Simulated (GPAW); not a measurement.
# Where the electrons go in YTe

YTe, cubic, space group Fm3̄m (No. 225), with a = 6.161 Å. The map shows the electron density less that of free, spherical, neutral atoms set at the same places, in a plane through a Te atom and its nearest Y neighbour. It comes from a PBE density from GPAW (a 450 eV cutoff and 7 × 7 × 7 k-points). The geometry is the one relaxed with PBE. Red marks more electrons than in the free atoms, blue fewer; grey discs hide the 0.65 Å about each nucleus in or near the plane.

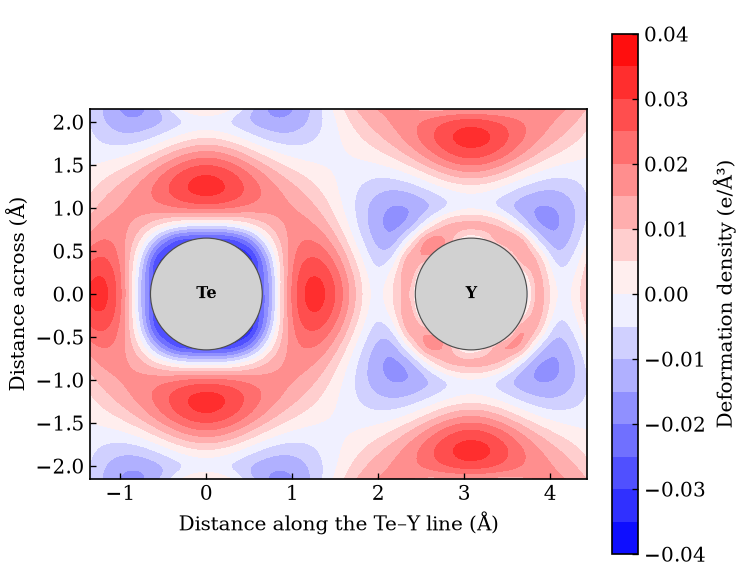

Te and Y are 3.08 Å apart. Along the line between them the deformation density peaks 1.28 Å from Te, at 0.034 e/Å³; halfway it is 0.024 e/Å³. Summed over the region nearest to each atom, the charges are Te −0.19 e and Y +0.19 e (positive: electrons lost). Charges counted in this way are much smaller than oxidation numbers. The run says nothing on whether this crystal structure is the stable one.

Values given without a source come from calculations.

The run (GPAW, SCF and density, PBE, YTe, 2 atoms, k-mesh 7×7×7, cutoff 450 eV) took 5.8 s on 4 MPI ranks of Arm Neoverse V2, shared host.
